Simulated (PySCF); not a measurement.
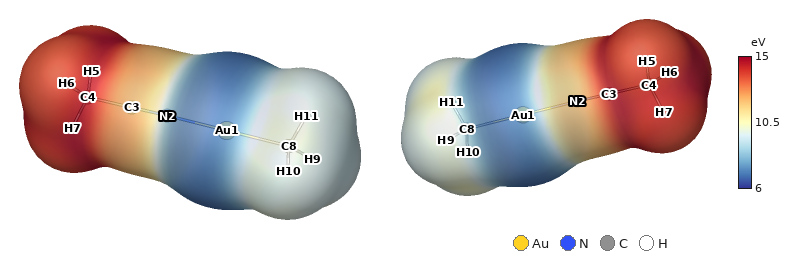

Figure 1: Au(NCMe)Me (C3H6AuN). Average local ionisation energy on the surface of electron density 0.001 a.u. (back view left, front view right).

PySCF calculation, B3LYP/def2-SVP, gas phase; geometry: GFN2-xTB. Core potentials replace the inner electrons of Au; spin–orbit coupling isn't included. This is a single-reference result, which may miss multireference character in this system. No frequency check shows the geometry to be a minimum. GFN2-xTB bond lengths at metals and heavier atoms can be off by up to 0.1 Å and shapes distorted, which carries into these values.

The calculation's input:

```python
import numpy as np
from pyscf import gto, scf, dft
from pyscf.scf import atom_ks, atom_hf
from scipy.linalg import block_diag

def solve(mol, dm0=None, hcore=None):
    mf = (dft.UKS if mol.spin else dft.RKS)(mol, xc='b3lyp')
    mf.grids.level = 3
    mf = mf.density_fit(auxbasis='def2-universal-jkfit')
    mf.conv_tol, mf.max_cycle = 1e-8, 80
    if hcore is not None:
        mf.get_hcore = lambda *args: hcore
    mf.kernel(dm0)
    if not mf.converged:
        mf = mf.newton().run(mf.mo_coeff, mf.mo_occ, max_cycle=30)
    assert mf.converged, 'SCF not converged'
    return mf

mol = gto.M(atom='''
Au    -0.49395     0.00111     0.00005
N      1.44222     0.01671    -0.00022
C      2.59051     0.00088    -0.00019
C      4.01921    -0.01647     0.00009
H      4.38496     0.23825     0.99858
H      4.38505     0.74416    -0.70644
H      4.38479    -0.98539    -0.29206
C     -2.51101    -0.01803    -0.00030
H     -2.94021    -0.71737     0.69794
H     -2.94013    -0.24560    -0.97034
H     -2.93996     0.96328     0.27237
''', basis='def2-svp', ecp={'Au': 'def2-svp'}, charge=0, spin=0, verbose=4)
mf = solve(mol)
mf.analyze()
# spherically averaged free atoms, for the promolecule
atom_ks.AtomSphAverageRKS.init_guess_by_vsap = lambda self, mol=None: self.init_guess_by_minao(mol)  # core potentials
atm = atom_ks.get_atm_nrks(mol, xc='b3lyp')
pro = block_diag(*[(atm[a[0]][2] * atm[a[0]][3]) @ atm[a[0]][2].T for a in mol._atom])
np.savez('result.npz', e=mf.e_tot, c=mf.mo_coeff, occ=mf.mo_occ, eps=mf.mo_energy, pro=pro, dip=mf.dip_moment(verbose=0), s2=mf.spin_square()[0])
```

Command:

```sh
OMP_NUM_THREADS=1 python input.py
```

The run took 36 s on 1 thread of Intel(R) Xeon(R) Processor @ 2.50GHz (Skylake/Cascade Lake), on a shared host, peak memory 0.49 GiB.

Partitions, critical points and surface values were worked out afterwards from this run's density.

### Locate the minima of the map.

The lowest value is 6.8 eV, 2.3 Å from Au1, and at like points elsewhere. Further minima include 9.1 eV, near H11 (1.76 Å), H10 (1.79 Å) and C8 (1.98 Å); 13.4 eV, 1.3 Å from H6. For comparison, the highest occupied orbital lies at −6.2 eV.

### What volume does the surface enclose, and what is the dipole moment?

About 132 Å³; the dipole moment is 7.7 D.
